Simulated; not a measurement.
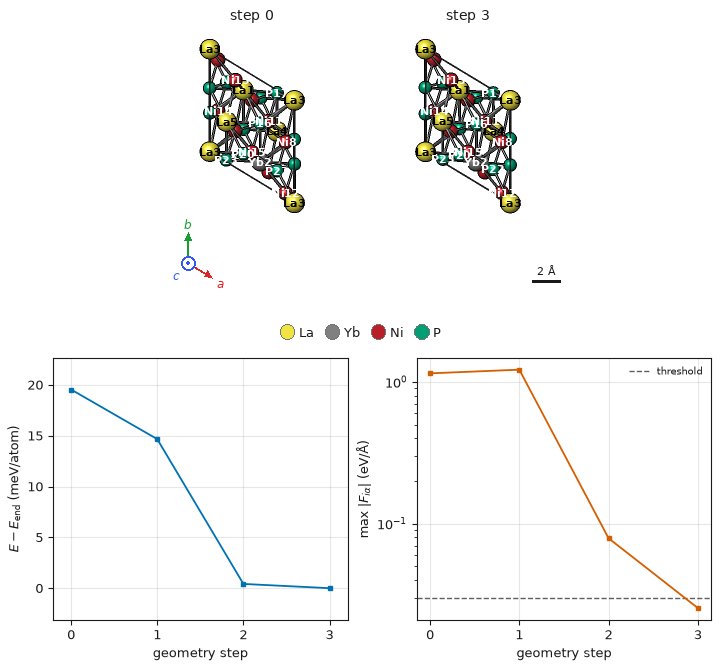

First and last geometry of a relaxation of solid La4YbNi10P10 (a generated structure, set up in P1), with the history of the run. A ball-and-stick model of the cell of the calculation, seen along the c axis.

Level of theory: DFT PBEsol, scalar-relativistic, plane waves, PAW.

The input:
```yaml
crystal:
  lattice:
    - [1.9642535348, -5.8927606043, -4.7335985546]
    - [5.8927606043, 1.9642535348, 4.7335985546]
    - [-5.8927606043, -1.9642535348, 4.7335985546]
  atoms:
    - { symbol: La, position: [0.3987893256, 0.8010770738, 0.6040633268] }
    - { symbol: Yb, position: [0.6003483969, 0.2025397447, 0.4040166225], spin: 1.0 }
    - { symbol: La, position: [1.0023572353, 0.0029258857, 0.0039521707] }
    - { symbol: La, position: [0.7951297833, 0.5969516072, 0.1960400876] }
    - { symbol: La, position: [0.1999734221, 0.3945775796, 0.7943499778] }
    - { symbol: Ni, position: [0.3019599731, 0.353606102, 0.4521277834] }
    - { symbol: Ni, position: [0.5020075592, 0.7558215659, 0.2516833919] }
    - { symbol: Ni, position: [0.8987689707, 0.546944036, 0.848426276] }
    - { symbol: Ni, position: [0.6990249348, 0.1533458144, 0.0517364168] }
    - { symbol: Ni, position: [0.0996655861, 0.9487002944, 0.6524881988] }
    - { symbol: Ni, position: [0.698370783, 0.6483455384, 0.5491777395] }
    - { symbol: Ni, position: [0.8958824871, 0.0455408362, 0.3443673733] }
    - { symbol: Ni, position: [0.3036651379, 0.8507252304, 0.9527963806] }
    - { symbol: Ni, position: [0.0978341202, 0.4511141659, 0.1498850139] }
    - { symbol: Ni, position: [0.4983148531, 0.2465302266, 0.7508716831] }
    - { symbol: P, position: [0.5962196067, 0.5749166484, 0.7781079086] }
    - { symbol: P, position: [0.79671187, 0.9752856285, 0.5783674389] }
    - { symbol: P, position: [0.2011197021, 0.778477404, 0.1830599904] }
    - { symbol: P, position: [0.0022514059, 0.3816783132, 0.3826525853] }
    - { symbol: P, position: [0.3986311213, 0.180088306, 0.9775624389] }
    - { symbol: P, position: [0.6048094761, 0.8286276621, 0.0244479718] }
    - { symbol: P, position: [0.7998622781, 0.2170445435, 0.8206757517] }
    - { symbol: P, position: [0.1969821907, 0.0198010722, 0.4210149926] }
    - { symbol: P, position: [-0.0005296018, 0.6211173714, 0.6234957417] }
    - { symbol: P, position: [0.4001311684, 0.4200232934, 0.2202937689] }
basis:
  ecutwfc: 420
kpoints:
  mp_grid: { grid: [4, 4, 4] }
hamiltonian:
  xc: pbesol
scf:
  occupations: { method: gaussian, width: 0.05 }
  lower_state_search: "off"
output:
  forces: true
  stress: true
  eigenvalues: true
  populations: true
  hubbard: { sites: [{ species: Yb, l: f }] }
  write_density: true
  write_potential: true
  elf: true
  volumetric_format: npy
magnetization:
  spin_polarized: true
relax:
  adjacent_minimum: "off"
  f_tol: 0.03
  max_steps: 45
  cell: { stress_tol: 0.2 }
checkpoint:
  read: start.run
  write: ck
  compress: false
  write_wavefunctions: false
  write_every: 100000
```

Command:
```bash
dft run input.yaml --threads 8 --pin off --max-ram 14336MiB --backend cpu --events-out ev --progress --plain --runs-dir out
```

Did the run converge, and what did it change?

Answer. The run was cut off at its time limit before the relaxation converged, so the last structure is only a point on the way. After 3 geometry steps the energy has fallen by 19.5 meV per atom. The largest force component goes from 1.1 to 0.025 eV/Å. Pressure: −0.79 GPa at the start and −0.43 GPa at the end. The largest move relative to the cell is that of P22, 0.10 Å roughly along [0 2 1]. By element the largest moves are P 0.10 Å, La 0.06 Å, Ni 0.06 Å, Yb 0.03 Å. Cell: a = b = c 7.810 → 7.821 Å (+0.1 %), α 105.4° → 105.5°. Volume +0.5 %. Among the contacts that change: P17–P22 2.277 → 2.428 Å, P18–P23 2.289 → 2.428 Å, P16–P21 2.327 → 2.466 Å, La5–P18 3.652 → 3.521 Å. The program noted that the starting moments weren't kept. Cost: 18 min on 8 threads of Arm Neoverse V2, with other jobs on the host, peak memory 4.9 GiB.

Limits of the set-up: 4f states are treated without a Hubbard U.
